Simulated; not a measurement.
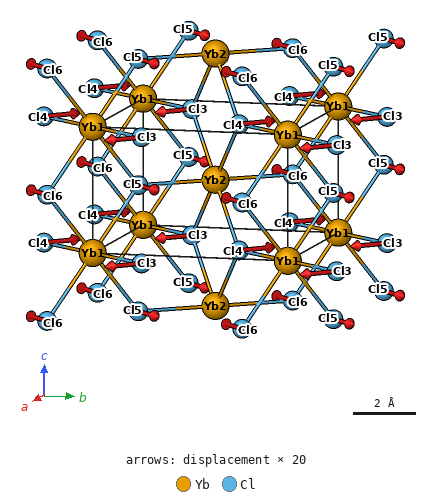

This is a relaxation of solid YbCl2 (a generated structure, set up in Pnnm). The starting structure is drawn; red arrows show the displacements (the part carried along by the change of the cell is left out), 20 times their true length.

The picture is a ball-and-stick view of the cell of the calculation, seen slightly off an axis.

Theory: DFT PBE, scalar-relativistic, plane waves, PAW.

Input file:
```yaml
crystal:
  lattice:
    - [6.3706688851, 0.0, 0.0]
    - [0.0, 6.6012868393, 0.0]
    - [0.0, 0.0, 4.1719708889]
  atoms:
    - { symbol: Yb, position: [0.0, 0.0, 0.0] }
    - { symbol: Yb, position: [0.5, 0.5, 0.5] }
    - { symbol: Cl, position: [0.2808363893, 0.3228492907, 0.0] }
    - { symbol: Cl, position: [0.7191636107, 0.6771507093, 0.0] }
    - { symbol: Cl, position: [0.7808363893, 0.1771507093, 0.5] }
    - { symbol: Cl, position: [0.2191636107, 0.8228492907, 0.5] }
basis:
  ecutwfc: 420
kpoints:
  mp_grid: { grid: [4, 4, 8] }
hamiltonian:
  xc: pbe
scf:
  occupations: { method: gaussian, width: 0.02 }
output:
  forces: true
  stress: true
  eigenvalues: true
  write_density: true
  write_potential: true
  elf: true
  volumetric_format: npy
relax:
  adjacent_minimum: "off"
  f_tol: 0.01
  max_steps: 80
  cell: { stress_tol: 0.05 }
```

Launched with:
```bash
dft run input.yaml --threads 1 --pin off --max-ram 2560MiB --backend cpu --events-out ev --progress --plain --runs-dir out
```

### What did the optimiser do to the structure, and how much energy did it gain?

After 4 accepted moves (5 points after the start) the energy has fallen by 0.1 meV per atom. The largest force component goes from 0.0051 to 0.00044 eV/Å. The pressure goes from −0.05 to 0.00 GPa. At 1 point the geometry stayed and the basis and grid were re-selected for the new cell (energy shift of less than 0.05 meV per atom at most each time). The largest moves relative to the cell, 0.073 Å, are those of Cl3, Cl4, Cl5 and Cl6. Cl3 goes along [1 −1 0]. Yb stays in place. The volume changes by +0.3 %, with a 6.371 → 6.434 Å (+1.0 %), b 6.601 → 6.554 Å (−0.7 %), c 4.172 → 4.174 Å (0.0 %). The space group stays Pnnm (No. 58). Cost: 3.3 min on 1 thread of Arm Neoverse V2, with other jobs on the host, peak memory 0.64 GiB.

Limits of the set-up: 4f states are treated without a Hubbard U.
